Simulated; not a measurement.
## Run report: SiO, geometry relaxation (part 1 of 2)

SiO (slab, 8 atoms in the cell), computed with DFT PBE+D3(BJ), scalar-relativistic, plane waves, PAW.

The run did not end well. The input holds or restrains some coordinates. It belongs to a series of runs on one base structure; here: bilayer, upper layer turned by 180 degrees and shifted by (0, 0.5).

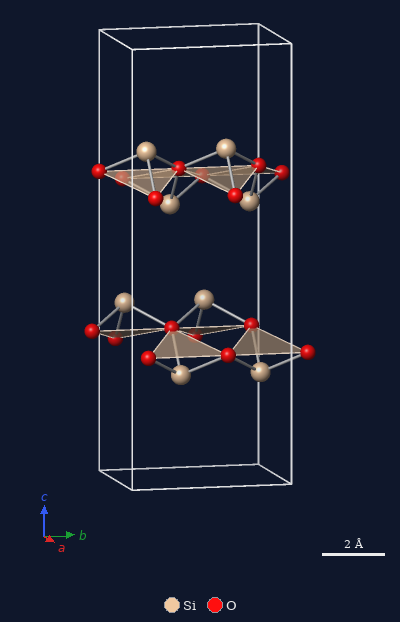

*The structure as given in the input (polyhedral view of the 1 × 2 repeat of the cell, with the vacuum cut short, seen slightly off an axis; polyhedra are completed across the faces of the cell).*

### The input
```yaml
crystal:
  lattice:
    - [4.4361084022, 0.0, 0.0]
    - [0.0, 2.6750283363, 0.0]
    - [0.0, 0.0, 41.028203707]
  atoms:
    - { symbol: Si, position: [0.1680210562, 0.25, 0.4597837621] }
    - { symbol: Si, position: [0.6680210562, 0.75, 0.4084276038] }
    - { symbol: O, position: [0.3919789438, 0.75, 0.4415856008] }
    - { symbol: O, position: [0.8919789438, 0.25, 0.4266257651] }
    - { symbol: Si, position: [0.8319789438, 0.25, 0.5915723962] }
    - { symbol: Si, position: [0.3319789438, 0.75, 0.5402162379] }
    - { symbol: O, position: [0.6080210562, 0.75, 0.5733742349] }
    - { symbol: O, position: [0.1080210562, 0.25, 0.5584143992] }
  periodic: [true, true, false]
basis:
  ecutwfc: 420
kpoints:
  mp_grid: { grid: [6, 10, 1] }
  band_path:
    path:
      - [0, 0, 0]
      - [0.5, 0, 0]
      - [0.5, 0.5, 0]
      - [0, 0.5, 0]
      - [0, 0, 0]
      - [0.5, 0.5, 0]
    npoints: 8
hamiltonian:
  xc: pbe
  dispersion: d3bj
scf:
  occupations: { method: gaussian, width: 0.02 }
output:
  forces: true
  stress: true
  eigenvalues: true
  write_density: true
  write_potential: true
  elf: true
  volumetric_format: npy
relax:
  adjacent_minimum: "off"
  f_tol: 0.01
  max_steps: 50
  constraints: [{ sites: [0, 4], fix: xy }]
```

Run as:
```bash
dft run input.yaml --threads 1 --pin off --max-ram 2560MiB --backend cpu --events-out ev --progress --plain --runs-dir out
```

### The program's output
```
Warning: crystal.symmetry: narrowed to the stabiliser of the relax constraints — unitary ops 4 → 2; lowered at sites 0, 1, 4, 5 (the operations that carried what is held of a site onto what its image site leaves free; the constrained walk keeps no symmetry that its constraints do not admit)
Warning: output.stress: scf.convergence.dr2_threshold = 1e-7 eV (the SCF's general default) is looser than the 8e-10 eV advised for a printed stress (1e-10 eV for each atom of the cell: 8). What an SCF threshold leaves in a stress goes as its square root, and in the free energy as the threshold itself, and one threshold admits the most on a small cell: of the crystals measured, under no hybrid functional and no lock of the moments, on runs that ended without the residual-converged pass, on stresses that held no estimate of that error, the worst erred by over 100 MPa in a component at 1e-7 eV an atom and by under 5 at 1e-10. Every solve of this run answers to scf.convergence.dr2_threshold, and the tensor of one is reported: a single SCF on the reported geometry and on this run's grids (its basis.xc_grid and basis.ecutrho_ratio typed), with scf.convergence.dr2_threshold at 8e-10 eV or tighter, prints it and tightens no other solve. Else set scf.convergence.dr2_threshold to 8e-10 eV or tighter. The threshold is an SCF's pass mark: one that does not reach it within its budget of iterations ends unconverged, or closes short of it on a stop that the run arms, and scf.convergence.dr2_threshold's page says what that costs each kind of run
Engine: dft, x86_64-unknown-linux-gnu
Pseudopotentials: kind: paw
Pseudopotential: Si, paw, valence charge 4, recommended cutoff 420 eV (normal), Si.paw
Pseudopotential: O, paw, valence charge 6, recommended cutoff 420 eV (normal), O.paw
Functional definition: PBE
  parameter kappa = 0.804
  parameter beta = 0.06672455060314922
  exchange = pbe_x(kappa = kappa, mu = beta*pi^2/3)
  correlation = pbe_c(beta = beta)
Crystal: 8 atoms, lattice volume = 486.870 Å³
Basis set: ecut = 420 eV, 9647 PW (Γ), exchange–correlation on 60×36×576 points (8 copies of the dense FFT grid, shifted against one another)
Bands: 28, of which v1, the nominal top of the filled ones, is band 20 counted from 1 (19 counted from 0)
Symmetry: 2 space group operations
k-points: 24 of 60 (time reversal used)
Non-local potential: Si, projectors of the file, l = 0: 2, l = 1: 2, l = 2: 2
Non-local potential: O, projectors of the file, l = 0: 2, l = 1: 2, l = 2: 1
PAW form: soft (Blöchl's): semilocal exchange-correlation on the pseudo side does not see the compensation charge
PAW one-centre angular grid: Si, 110 points (default); XC on 64 Gauss nodes
PAW one-centre angular grid: O, 110 points (default); XC on 64 Gauss nodes
Initial density: superposition of atomic densities (neutral atoms: chi_scale 0, normalization atom), corrected by the library's trained network
Initial wavefunctions: pseudopotential atomic-orbital guess
Functional: x = pbe(κ = 0.804, μ = 0.2195149727645171), c = pbe(β = 0.06672455060314922)
SCF iter   1: F=—  HF=-4814.769535 eV  |F-HF|=—  |Δ(HF+E_count)|=         —  Δρ=3.11e-3  dr2=4.04e-2  ethr=1.77e-3  ⟨swp⟩=14.5  Hψ=5729  notcnv=0  defer=1
preconditioner: auto → Resta (q_TF=auto, 1.799 Å⁻¹)  ε∞=1.9  [insulator: Δε(μ)=1.101 eV  Ē_g=9.943 eV  σ=0.020 eV  W_gap=1.00  n_scr=52 (ndim 8)  ℏωp=9.5 eV  f_vac=0.716  D(μ)=0.00/eV (n_scr^D=0)  ε∞_Penn≈1.9  vacuum switching on, ρ_ref=7.2e-3 e/Å³]
SCF iter   2: F=—  HF=-4814.772187 eV  |F-HF|=—  |Δ(HF+E_count)|=   2.65e-3  Δρ=1.47e-3  dr2=8.66e-3  ethr=1.01e-4  ⟨swp⟩=4.0  Hψ=1677  notcnv=0  defer=88
SCF iter   3: F=—  HF=-4814.775652 eV  |F-HF|=—  |Δ(HF+E_count)|=   3.46e-3  Δρ=8.09e-4  dr2=5.24e-3  ethr=2.16e-5  ⟨swp⟩=3.5  Hψ=1414  notcnv=0  defer=88
SCF iter   4: F=—  HF=-4814.775240 eV  |F-HF|=—  |Δ(HF+E_count)|=   4.11e-4  Δρ=1.53e-4  dr2=1.32e-4  ethr=1.31e-5  ⟨swp⟩=2.8  Hψ=1158  notcnv=0  defer=88
SCF iter   5: F=—  HF=-4814.775499 eV  |F-HF|=—  |Δ(HF+E_count)|=   2.59e-4  Δρ=1.14e-4  dr2=8.43e-5  ethr=3.31e-7  ⟨swp⟩=3.0  Hψ=1375  notcnv=0  defer=88
SCF iter   6: F=—  HF=-4814.775494 eV  |F-HF|=—  |Δ(HF+E_count)|=   5.07e-6  Δρ=2.13e-5  dr2=2.88e-6  ethr=2.11e-7  ⟨swp⟩=2.7  Hψ=1122  notcnv=0  defer=88
SCF iter   7: F=—  HF=-4814.775497 eV  |F-HF|=—  |Δ(HF+E_count)|=   2.97e-6  Δρ=9.38e-6  dr2=3.19e-6  ethr=6.25e-9  ⟨swp⟩=28.9  Hψ=8999  notcnv=0
SCF iter   8: F=-4814.775497 eV  HF=-4814.775497 eV  |F-HF|=1.08e-8  |Δ(HF+E_count)|=   1.36e-8  Δρ=3.44e-6  dr2=1.47e-7  ethr=6.25e-9  ⟨swp⟩=16.8  Hψ=6902  notcnv=0
SCF 1 converged in 8 iterations: F = -4814.775497 eV  dr2 = 1.47e-7
  greatest PAW one-centre occupation: 0.866 electrons in one spin orbital (limit 2), on the O atom at site 3 (counted from 0), in its partial waves of l = 0
relax step   1: F+E_penalty+E_count = -4814.77549688 eV  Δ(F+E_penalty+E_count) = +0.000e0 eV  max|allowed force component| = 1.177e-1 eV/Å  Δτ_max = 0.0000 Å  (8 SCF iters, dr2 threshold 2.50e-6 eV, accepted)
Initial density: handed on by an earlier stage of this run
Initial wavefunctions: those handed on with the density
iter 1 solved again at ethr=1.36e-3 eV; its pass at ethr=3.10e-3 eV (dr2=5.43e-1 eV) is discarded
SCF iter   1: F=—  HF=-4814.957378 eV  |F-HF|=—  |Δ(HF+E_count)|=         —  Δρ=1.34e-2  dr2=5.44e-1  ethr=1.36e-3  ⟨swp⟩=1.2  Hψ=4116  notcnv=0  defer=36
preconditioner: auto → Resta (q_TF=auto, 1.799 Å⁻¹)  ε∞=1.9  [insulator: Δε(μ)=0.886 eV  Ē_g=10.051 eV  σ=0.020 eV  W_gap=1.00  n_scr=52 (ndim 8)  ℏωp=9.5 eV  f_vac=0.732  D(μ)=0.00/eV (n_scr^D=0)  ε∞_Penn≈1.9  vacuum switching on, ρ_ref=7.3e-3 e/Å³]
SCF iter   2: F=—  HF=-4814.841198 eV  |F-HF|=—  |Δ(HF+E_count)|=   1.16e-1  Δρ=6.44e-3  dr2=1.02e-1  ethr=1.36e-3  ⟨swp⟩=3.4  Hψ=1302  notcnv=0  defer=36
SCF iter   3: F=—  HF=-4814.845399 eV  |F-HF|=—  |Δ(HF+E_count)|=   4.20e-3  Δρ=2.80e-3  dr2=5.91e-2  ethr=2.54e-4  ⟨swp⟩=4.3  Hψ=1561  notcnv=0  defer=87
SCF iter   4: F=—  HF=-4814.835849 eV  |F-HF|=—  |Δ(HF+E_count)|=   9.55e-3  Δρ=7.76e-4  dr2=1.74e-3  ethr=1.48e-4  ⟨swp⟩=3.5  Hψ=1417  notcnv=0  defer=84
SCF iter   5: F=—  HF=-4814.836326 eV  |F-HF|=—  |Δ(HF+E_count)|=   4.78e-4  Δρ=3.01e-4  dr2=6.06e-4  ethr=4.36e-6  ⟨swp⟩=3.6  Hψ=1530  notcnv=0  defer=84
SCF iter   6: F=—  HF=-4814.836477 eV  |F-HF|=—  |Δ(HF+E_count)|=   1.51e-4  Δρ=6.16e-5  dr2=3.33e-5  ethr=1.52e-6  ⟨swp⟩=2.4  Hψ=1052  notcnv=0  defer=84
SCF iter   7: F=—  HF=-4814.836484 eV  |F-HF|=—  |Δ(HF+E_count)|=   7.13e-6  Δρ=3.44e-5  dr2=4.01e-5  ethr=8.32e-8  ⟨swp⟩=3.6  Hψ=1328  notcnv=0  defer=84
iter 8 did not close the SCF: its close was put off until two iterations running show no level that it waits for move by more than its bar (scf_convergence_deferred on its scf_iter line)
SCF iter   8: F=-4814.836482 eV  HF=-4814.836482 eV  |F-HF|=1.07e-7  |Δ(HF+E_count)|=   2.66e-6  Δρ=1.15e-5  dr2=6.24e-7  ethr=2.17e-9  ⟨swp⟩=27.7  Hψ=8934  notcnv=0
SCF iter   9: F=-4814.836482 eV  HF=-4814.836482 eV  |F-HF|=1.17e-7  |Δ(HF+E_count)|=   3.82e-7  Δρ=7.04e-6  dr2=2.11e-7  ethr=1.56e-9  ⟨swp⟩=14.0  Hψ=6675  notcnv=0
SCF 2 converged in 9 iterations: F = -4814.836482 eV  dr2 = 2.11e-7
  greatest PAW one-centre occupation: 0.866 electrons in one spin orbital (limit 2), on the O atom at site 6 (counted from 0), in its partial waves of l = 0
relax step   2: F+E_penalty+E_count = -4814.83648188 eV  Δ(F+E_penalty+E_count) = -6.099e-2 eV  max|allowed force component| = 1.674e-1 eV/Å  Δτ_max = 0.1949 Å  (9 SCF iters, dr2 threshold 8.66e-7 eV, accepted)
iter 1 solved again at ethr=1.31e-3 eV; its pass at ethr=3.10e-3 eV (dr2=5.23e-1 eV) is discarded
SCF iter   1: F=—  HF=-4815.005339 eV  |F-HF|=—  |Δ(HF+E_count)|=         —  Δρ=1.32e-2  dr2=5.24e-1  ethr=1.31e-3  ⟨swp⟩=1.1  Hψ=4198  notcnv=0  defer=39
preconditioner: auto → Resta (q_TF=auto, 1.799 Å⁻¹)  ε∞=1.9  [insulator: Δε(μ)=0.521 eV  Ē_g=10.112 eV  σ=0.020 eV  W_gap=1.00  n_scr=52 (ndim 8)  ℏωp=9.5 eV  f_vac=0.740  D(μ)=0.00/eV (n_scr^D=0)  ε∞_Penn≈1.9  vacuum switching on, ρ_ref=7.4e-3 e/Å³]
SCF iter   2: F=—  HF=-4814.894717 eV  |F-HF|=—  |Δ(HF+E_count)|=   1.11e-1  Δρ=6.28e-3  dr2=9.83e-2  ethr=1.31e-3  ⟨swp⟩=3.3  Hψ=1233  notcnv=0  defer=39
SCF iter   3: F=—  HF=-4814.898599 eV  |F-HF|=—  |Δ(HF+E_count)|=   3.88e-3  Δρ=2.58e-3  dr2=6.42e-2  ethr=2.46e-4  ⟨swp⟩=4.4  Hψ=1556  notcnv=0  defer=85
SCF iter   4: F=—  HF=-4814.888581 eV  |F-HF|=—  |Δ(HF+E_count)|=   1.00e-2  Δρ=7.77e-4  dr2=1.58e-3  ethr=1.61e-4  ⟨swp⟩=3.5  Hψ=1432  notcnv=0  defer=82
SCF iter   5: F=—  HF=-4814.889243 eV  |F-HF|=—  |Δ(HF+E_count)|=   6.62e-4  Δρ=2.88e-4  dr2=4.38e-4  ethr=3.94e-6  ⟨swp⟩=3.8  Hψ=1587  notcnv=0  defer=82
SCF iter   6: F=—  HF=-4814.889164 eV  |F-HF|=—  |Δ(HF+E_count)|=   7.93e-5  Δρ=6.08e-5  dr2=2.07e-5  ethr=1.10e-6  ⟨swp⟩=2.5  Hψ=1173  notcnv=0  defer=82
SCF iter   7: F=—  HF=-4814.889174 eV  |F-HF|=—  |Δ(HF+E_count)|=   1.00e-5  Δρ=3.32e-5  dr2=6.00e-5  ethr=5.18e-8  ⟨swp⟩=3.3  Hψ=1220  notcnv=0  defer=82
SCF iter   8: F=—  HF=-4814.889169 eV  |F-HF|=—  |Δ(HF+E_count)|=   4.65e-6  Δρ=1.31e-5  dr2=1.80e-6  ethr=4.38e-9  ⟨swp⟩=27.9  Hψ=9225  notcnv=0
SCF iter   9: F=-4814.889169 eV  HF=-4814.889169 eV  |F-HF|=1.22e-7  |Δ(HF+E_count)|=   2.43e-7  Δρ=7.59e-6  dr2=2.38e-7  ethr=4.38e-9  ⟨swp⟩=16.5  Hψ=6765  notcnv=0
SCF 3 converged in 9 iterations: F = -4814.889169 eV  dr2 = 2.38e-7
relax step   3: F+E_penalty+E_count = -4814.88916930 eV  Δ(F+E_penalty+E_count) = -5.269e-2 eV  max|allowed force component| = 1.950e-1 eV/Å  Δτ_max = 0.1900 Å  (9 SCF iters, dr2 threshold 1.75e-6 eV, accepted)
iter 1 solved again at ethr=1.01e-3 eV; its pass at ethr=3.10e-3 eV (dr2=4.05e-1 eV) is discarded
SCF iter   1: F=—  HF=-4814.942638 eV  |F-HF|=—  |Δ(HF+E_count)|=         —  Δρ=1.17e-2  dr2=4.05e-1  ethr=1.01e-3  ⟨swp⟩=1.7  Hψ=4300  notcnv=0  defer=54
preconditioner: auto → LDOS  [metal: Δε(μ)=0.013 eV  Ē_g=10.188 eV  σ=0.020 eV  W_gap=0.33  n_scr=52 (ndim 8)  ℏωp=9.5 eV  f_vac=0.748  D(μ)=4.69/eV (n_scr^D=16)  β→1.0]
SCF iter   2: F=—  HF=-4814.880053 eV  |F-HF|=—  |Δ(HF+E_count)|=   6.26e-2  Δρ=4.08e-3  dr2=9.32e-2  ethr=1.01e-3  ⟨swp⟩=3.3  Hψ=1432  notcnv=0  defer=54
SCF iter   3: F=—  HF=-4814.848979 eV  |F-HF|=—  |Δ(HF+E_count)|=   3.11e-2  Δρ=8.82e-4  dr2=4.51e-3  ethr=2.33e-4  ⟨swp⟩=3.2  Hψ=1371  notcnv=0  defer=81
SCF iter   4: F=—  HF=-4814.849727 eV  |F-HF|=—  |Δ(HF+E_count)|=   7.48e-4  Δρ=4.05e-4  dr2=2.09e-3  ethr=1.13e-5  ⟨swp⟩=3.5  Hψ=1549  notcnv=0  defer=78
SCF iter   5: F=—  HF=-4814.849631 eV  |F-HF|=—  |Δ(HF+E_count)|=   9.61e-5  Δρ=2.64e-4  dr2=1.13e-3  ethr=5.22e-6  ⟨swp⟩=2.4  Hψ=968  notcnv=0  defer=78
SCF iter   6: F=—  HF=-4814.849547 eV  |F-HF|=—  |Δ(HF+E_count)|=   8.37e-5  Δρ=1.17e-4  dr2=2.22e-4  ethr=2.83e-6  ⟨swp⟩=2.7  Hψ=1019  notcnv=0  defer=78
SCF iter   7: F=—  HF=-4814.849549 eV  |F-HF|=—  |Δ(HF+E_count)|=   1.36e-6  Δρ=6.82e-5  dr2=5.47e-5  ethr=5.54e-7  ⟨swp⟩=2.9  Hψ=1302  notcnv=0  defer=78
SCF iter   8: F=-4814.849556 eV  HF=-4814.849551 eV  |F-HF|=5.24e-6  |Δ(HF+E_count)|=   2.02e-6  Δρ=2.71e-5  dr2=4.57e-6  ethr=9.50e-8  ⟨swp⟩=30.3  Hψ=10238  notcnv=0
SCF 4 converged in 8 iterations: F = -4814.849556 eV  dr2 = 4.57e-6
relax step   4: F+E_penalty+E_count = -4814.84955611 eV  Δ(F+E_penalty+E_count) = +3.961e-2 eV  max|allowed force component| = 4.090e-1 eV/Å  Δτ_max = 0.1634 Å  (8 SCF iters, dr2 threshold 3.80e-5 eV, rejected (line search))
iter 1 solved again at ethr=5.07e-4 eV; its pass at ethr=3.10e-3 eV (dr2=2.03e-1 eV) is discarded
```

The PBE+D3(BJ) relaxation behind this (8 atoms in its input) was stopped at its time limit after 8.5 min of wall time on one thread of Intel Xeon at 2.5 GHz (Skylake/Cascade Lake), with a peak memory of 0.69 GiB. The host was shared with other jobs. The program was a development build.
